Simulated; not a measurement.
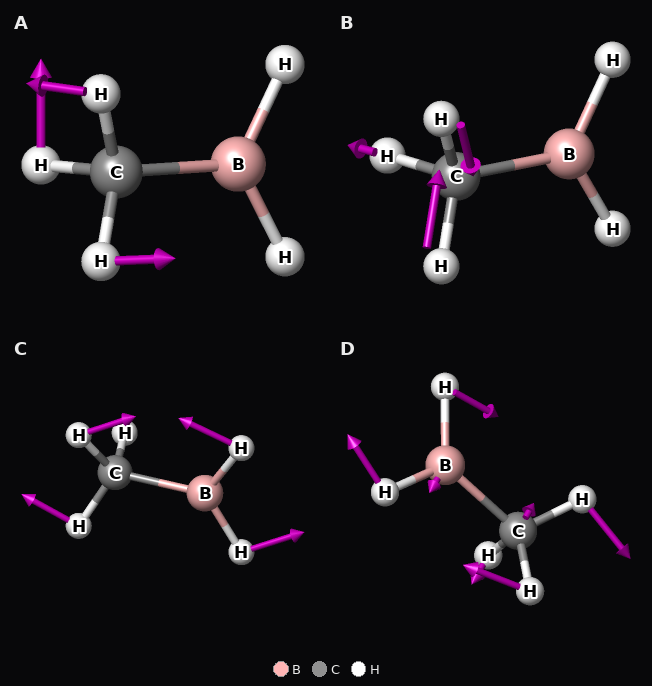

4 normal modes of one molecule or complex, as arrows. Harmonic vibrations computed with RKS PBE0-D4/def2-TZVP at a stationary point of the same level.

> Match the panels to the wavenumbers 680 cm⁻¹, 1059 cm⁻¹, 1417 cm⁻¹, 3092 cm⁻¹.

A: 1417 cm⁻¹, H–C–H bending
B: 3092 cm⁻¹, out-of-phase stretching of 3 C–H bonds
C: 680 cm⁻¹, angle bending
D: 1059 cm⁻¹, angle bending

Time and hardware: the PBE0-D4/def2-TZVP vibrational analysis behind this (7 atoms in its input) took 28 s of wall time on 4 threads of Intel Xeon at 2.5 GHz. The host was shared, and the program was a development build.
